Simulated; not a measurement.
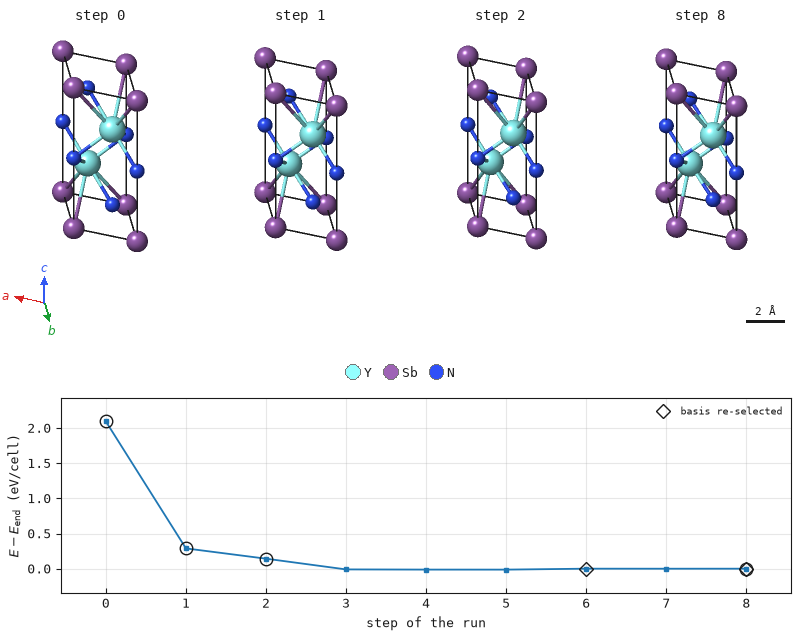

Frames of a relaxation of solid Y$_{2}$SbN$_{3}$ (built on the K2NaCl3-164 type type), marked on the history of the run. A ball-and-stick model of the cell of the calculation, seen from a free direction.

Method: DFT, PBEsol, plane waves, PAW.

The input:
```yaml
crystal:
  lattice:
    - [3.6399648, 0.0, 0.0]
    - [-1.8199824, 3.15230199, 0.0]
    - [0.0, 0.0, 9.00260364]
  atoms:
    - { symbol: "Y", position: [0.33333333, 0.66666667, 0.67902339] }
    - { symbol: "Y", position: [0.66666667, 0.33333333, 0.32097661] }
    - { symbol: Sb, position: [0.0, 0.0, 0.0] }
    - { symbol: "N", position: [0.33333333, 0.66666667, 0.1429916] }
    - { symbol: "N", position: [0.66666667, 0.33333333, 0.8570084] }
    - { symbol: "N", position: [0.0, 0.0, 0.5] }
kpoints:
  mp_grid: { grid: [6, 6, 2] }
hamiltonian:
  xc: pbesol
scf:
  occupations: { method: fermi_dirac, width: 0.03 }
relax:
  f_tol: 0.01
  cell: {}
  max_steps: 120
```

Command:
```bash
dft run input.yaml --threads 2 --pin off --max-ram 29491MiB --backend cpu --events-out ev --progress --plain --runs-dir out
```

Question: What happens along the run?

Answer: Over 6 accepted moves (8 points after the start) the energy falls by 2.093 eV per cell of the calculation. The largest force component goes from 2.5 to 0.0084 eV/Å. Pressure: −17.05 GPa at the start and 0.00 GPa at the end. The SCF was repeated twice at an unchanged geometry on a basis and grid sized afresh for the cell, which shifted the energy by 13.4 meV per cell of the calculation at most. The largest moves relative to the cell, 0.32 Å, are those of N4 and N5. N5 goes along −c. By element the largest moves are N 0.32 Å, Y 0.13 Å. Sb stays in place. The drawn cell changes as follows: a = b 3.640 → 3.441 Å (−5.5 %), c 9.003 → 8.536 Å (−5.2 %); the volume changes by −15.2 %. Near-neighbour distances that change, for instance: Y1–Y2 3.848 → 3.436 Å, Y1–N5 2.643 → 2.387 Å, Y1–N6 2.648 → 2.432 Å, Y1–Y1 3.640 → 3.441 Å. Bond angles that change, for instance: Y1–N5–Y1 87.1° → 92.2°, Y1–N6–Y1 86.8° → 90.1°, Y1–N6–Y2 93.2° → 89.9°. The space group stays P-3m1 (No. 164). Energy changes below include the shifts from bases selected anew. From step 0 to 1: N atoms move most (0.19 Å), volume −11.0 %, energy −1.805 eV per cell of the calculation. From step 1 to 2: N atoms move most (0.19 Å), volume −7.3 %, energy −0.146 eV per cell of the calculation. From step 2 to 8: N atoms move most (0.05 Å), volume +2.8 %, energy −0.142 eV per cell of the calculation.

Run time: a run of the PBEsol relaxation behind this (6 atoms in its input) took 10 s of wall time on 2 threads of AMD EPYC 7R13 (Zen 3), with a peak memory of 0.55 GiB. The host was shared with other jobs. The program was a development build.
